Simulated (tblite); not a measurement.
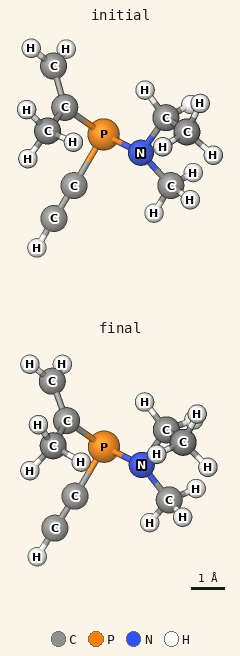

The structure of C₈H₁₄NP before (top) and after (bottom) a relaxation, at one scale.

Style: ball-and-stick. Shown at a tilt.

Method: GFN2-xTB geometry optimisation, gas phase (tblite 0.8.0). 

Describe what moved and what it gained.

An H atom moves most after the best rigid fit: 0.41 Å. Largest moves by element: H 0.41 Å, C 0.19 Å, N 0.04 Å, P 0.03 Å. Among the contacts that change: C–P 1.841 → 1.775 Å, C–C 1.357 → 1.326 Å, C–P 1.877 → 1.847 Å, C–N 1.478 → 1.457 Å. Bond angles that change, for instance: C–C–P 178.1° → 170.5°, N–C–H 111.7° → 107.7°, C–C–H 105.0° → 108.8°. After 99 geometry steps the energy has fallen by 21.7 kJ/mol. The run took 0.78 s on 1 thread of Arm Neoverse V2 (shared host).
